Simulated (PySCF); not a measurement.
**HF/ANO-RCC-VDZP (sfX2C) run of CH4FGaO (SMILES O[CH](F)[GaH2])**

Aim: the vertical singlet–triplet gap of CH4FGaO at HF/ANO-RCC-VDZP (sfX2C), from 2 runs. The job is set up through a Python script.

The results are computed with PySCF 2.14.0.

### 1 Starting point

CH4FGaO: 8 atoms, total charge 0, spin state singlet. SMILES: `O[CH](F)[GaH2]`. The shape comes from GFN2-xTB, which is rough for such elements, and wasn't checked as a minimum. This is one conformer, not always the lowest.

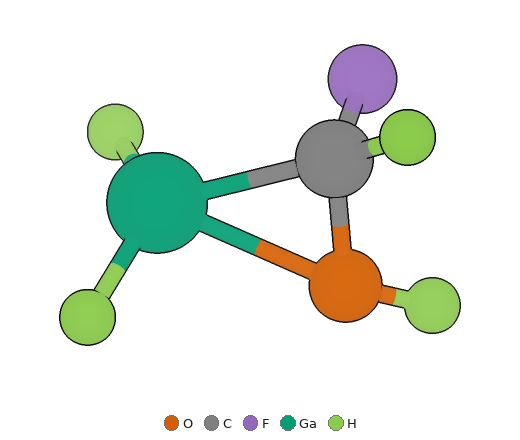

Viewed from a chosen angle; oxygen orange, carbon grey, fluorine purple, gallium teal, hydrogen green.

### 2 A single-point energy at HF/ANO-RCC-VDZP (sfX2C)

File job.py:

```python
# O[CH](F)[GaH2]
from pyscf import gto, scf

mol = gto.M(
    atom=[
    ('O', (1.090090, 0.227650, 0.044710)),
    ('C', (-0.156230, 0.592550, 0.639660)),
    ('F', (-0.789970, 1.442060, -0.307500)),
    ('Ga', (-0.566350, -1.124210, -0.322580)),
    ('H', (1.677180, 0.993820, -0.058040)),
    ('H', (-0.014180, 1.213300, 1.530590)),
    ('H', (-1.440320, -0.926020, -1.587940)),
    ('H', (0.199780, -2.419140, 0.061100)),
],
    charge=0,
    max_memory=1860,
    verbose=3,
    basis='ano-rcc-vdzp',
    spin=0,
)

mf = scf.RHF(mol)
mf = mf.x2c()
mf.conv_tol = 1e-10
mf.kernel()
if not mf.converged:
    mf = mf.newton().run(mf.mo_coeff, mf.mo_occ)

e_final = mf.e_tot
print('E(%s) = %.9f' % ('HF', e_final))
```

Run with:

```bash
$ OMP_NUM_THREADS=1 python job.py
```

What it wrote:

```text
converged SCF energy = -2156.86491222841
E(HF) = -2156.864912228
```

It took 20 s on 1 thread of Intel Xeon 6975P-C (Granite Rapids), shared host; peak memory 0.24 GiB.

### 3 The triplet at the same level

File input.py:

```python
from pyscf import gto, scf

mol = gto.Mole()
mol.atom = '''
O        1.090090       0.227650       0.044710
C       -0.156230       0.592550       0.639660
F       -0.789970       1.442060      -0.307500
Ga      -0.566350      -1.124210      -0.322580
H        1.677180       0.993820      -0.058040
H       -0.014180       1.213300       1.530590
H       -1.440320      -0.926020      -1.587940
H        0.199780      -2.419140       0.061100
'''
mol.basis = 'ano-rcc-vdzp'
mol.verbose = 3
mol.max_memory = 1860
mol.spin = 2
mol.build()

myscf = scf.UHF(mol)
myscf = myscf.sfx2c1e()
myscf.conv_tol = 1e-10
myscf.kernel()
if not myscf.converged:
    myscf = myscf.newton().run(myscf.mo_coeff, myscf.mo_occ)

etot = myscf.e_tot
print(f'total energy: {etot:.8f} hartree')
```

Run with:

```bash
$ OMP_NUM_THREADS=1 python input.py
```

What it wrote:

```text
WARN: HOMO 0.0269567649463314 >= LUMO -0.237222909421506

WARN: HOMO -0.164691347073156 >= LUMO -0.221729068798283

converged SCF energy = -2156.67582741147  <S^2> = 2.0115685  2S+1 = 3.0077025
total energy: -2156.67582741 hartree
```

Run time: 19 s. Hardware: 1 thread of Intel Xeon 6975P-C (Granite Rapids), shared host; peak memory 0.24 GiB.

### 4 Outcome

At HF/ANO-RCC-VDZP (sfX2C):

| quantity | value |
| --- | --- |
| singlet: total energy | -2156.86491 Eh |
| singlet: dipole moment | 1.76 D |
| singlet: HOMO energy | -10.98 eV |
| singlet: LUMO energy | 1.99 eV |
| singlet: HOMO–LUMO gap | 12.97 eV |
| triplet: total energy | -2156.67583 Eh |
| triplet: dipole moment | 6.31 D |
| triplet: HOMO energy (highest over α and β) | -4.76 eV |
| triplet: LUMO energy (lowest over α and β) | -1.75 eV |
| triplet: ⟨S²⟩ | 2.012 |
| vertical energy of the triplet above the singlet | 5.145 eV |

**Reading.** At this shape the triplet lies 5.15 eV (119 kcal/mol) above the singlet.
